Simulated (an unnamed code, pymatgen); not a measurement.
**BaNiI₆: diffraction from a script**

Wanted: positions, intensities and indices of the lines of BaNiI6. The structure is made up (other elements in a known structure type) and was relaxed with DFT (PBEsol) in that symmetry; it need not be stable.

Library: pymatgen 2026.9.24; kinematic powder X-ray diffraction, neutral independent atoms without anomalous dispersion, Lorentz-polarisation factor of an unpolarised beam without monochromator.

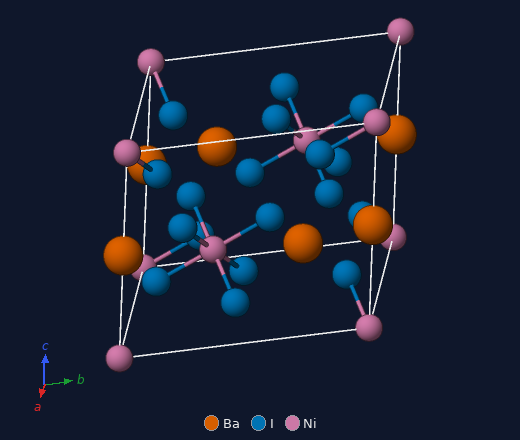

The cell (barium orange, iodine blue, nickel pink).

## Run 1: Cu Kα1 X-rays, λ = 1.54056 Å

Contents of POSCAR:

```
sample
1.0
   10.6723496700     0.0000000000     0.0000000000
   -5.3361748300     9.2425259300     0.0000000000
    0.0000000000     0.0000000000     8.4435832700
Ba I Ni
3 18 3
Direct
0.00000000 0.00000000 0.50000000
0.66666667 0.33333333 0.83333333
0.33333333 0.66666667 0.16666667
0.21656000 0.43312000 0.49323000
0.56688000 0.78344000 0.49323000
0.21656000 0.78344000 0.49323000
0.43312000 0.21656000 0.50677000
0.78344000 0.56688000 0.50677000
0.78344000 0.21656000 0.50677000
0.88323000 0.76645000 0.82656000
0.23355000 0.11677000 0.82656000
0.88323000 0.11677000 0.82656000
0.09979000 0.54989000 0.84010000
0.45011000 0.90021000 0.84010000
0.45011000 0.54989000 0.84010000
0.54989000 0.09979000 0.15990000
0.90021000 0.45011000 0.15990000
0.54989000 0.45011000 0.15990000
0.76645000 0.88323000 0.17344000
0.11677000 0.23355000 0.17344000
0.11677000 0.88323000 0.17344000
0.00000000 0.00000000 0.00000000
0.66666667 0.33333333 0.33333333
0.33333333 0.66666667 0.66666667
```

File run.py:

```python
from pymatgen.analysis.diffraction.xrd import XRDCalculator
from pymatgen.core import Structure

s = Structure.from_file("POSCAR")
print(s.composition.formula, "|", len(s), "sites | density %.3f g/cm^3" % s.density)
calc = XRDCalculator(wavelength="CuKa1", debye_waller_factors={"Ba": 0.49, "I": 0.41, "Ni": 0.53})
pat = calc.get_pattern(s, two_theta_range=(1, 40))
from math import pi
print("  2theta        Q        d        I  hkl")
for tt, d, i, hkls in zip(pat.x, pat.d_hkls, pat.y, pat.hkls):
    if i >= 0.1:
        print(f"{tt:8.3f} {2 * pi / d:8.4f} {d:8.4f} {i:8.2f}  " + " ".join("(" + " ".join(map(str, h["hkl"])) + ")x%d" % h["multiplicity"] for h in hkls))
```

```console
$ python run.py
```

```text
Ba3 Ni3 I18 | 24 sites | density 5.727 g/cm^3
  2theta        Q        d        I  hkl
  14.196   1.0079   6.2339     1.85  (1 0 -1 1)x12
  16.599   1.1775   5.3362    15.96  (2 -1 -1 0)x6
  21.907   1.5499   4.0538    21.12  (2 0 -2 1)x12
  23.143   1.6362   3.8401     0.49  (1 0 -1 2)x12
  27.611   1.9465   3.2280   100.00  (3 -1 -2 1)x24
  28.615   2.0158   3.1169     0.64  (2 0 -2 2)x12
  28.958   2.0394   3.0808     5.43  (3 0 -3 0)x6
  31.767   2.2324   2.8145    30.25  (0 0 0 3)x2
  33.261   2.3345   2.6914    98.72  (3 -1 -2 2)x24
  33.560   2.3549   2.6681    10.26  (4 -2 -2 0)x6
  36.605   2.5616   2.4529     7.80  (4 -1 -3 1)x24
```

It took 2.4 s on 4 threads of Intel(R) Xeon(R) Platinum 8488C (Sapphire Rapids) (shared host), peak memory 0.18 GiB.

11 lines are printed; the strongest is 211 at 27.61° (d = 3.228 Å).

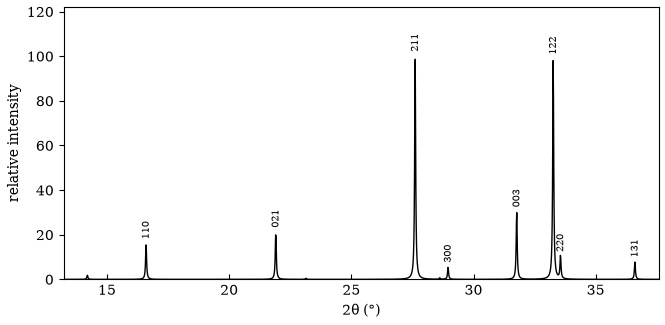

**Reading.** The cell of run 1 is trigonal, R-3m. All indices obey -h+k+l=3n, so the lattice is rhombohedrally centred (R). The space group sets no further condition on zones or rows. Absences alone leave R3, R-3, R32, R3m and R-3m; intensities must choose among them. pymatgen writes hexagonal indices with four numbers and prints one member of each family of equal d, which need not be the member that the centring allows; its multiplicities count absent members too.

[Logs are printed without paths, hosts, clocks, repeated set-up lines and the standing remarks that a program may print on its own settings, such as how far it seeks lower states.]

[A formula made up here can match a known compound.]
